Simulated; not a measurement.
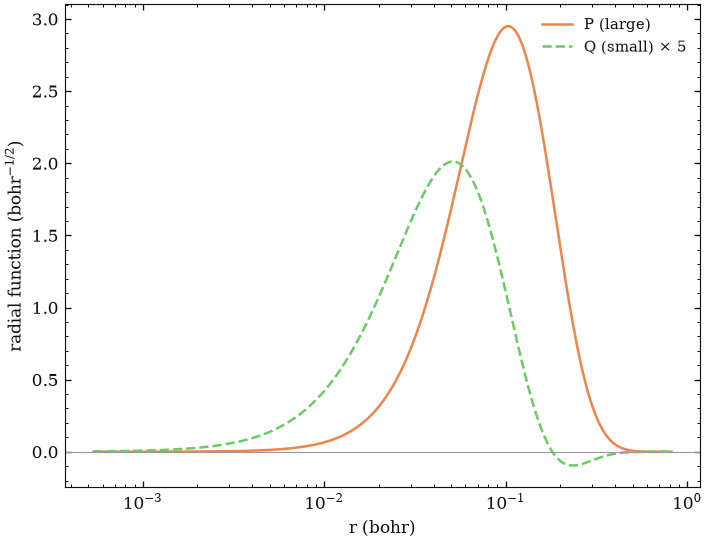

Pu⁷³⁺ (Z = 94, 21 electrons) in the configuration [Ar] 3d3 (3d3/2: 3). All numbers are computed, not measured: Dirac Kohn-Sham, PBEsol, spin-unpolarised, spherical densities, finite nucleus (the in-house radial solver).

The plot shows the large and small radial components of one occupied spinor.

Which spinor (n, l, j) is it?

Answer. It is 3d3/2. The spinor has κ = 2: the large component has l = 2 and 0 radial nodes, the small one has l = 1. The small component carries 1.0 % of the norm; ⟨r⟩ = 0.122 bohr and the eigenvalue is −9235 eV. The nodes of P give n − l − 1 and its extent picks the shell; Q has as many nodes as P for κ < 0 and one more for κ > 0.

Time and hardware: the run behind this took 0.08 s of wall time on one thread (processor not recorded).
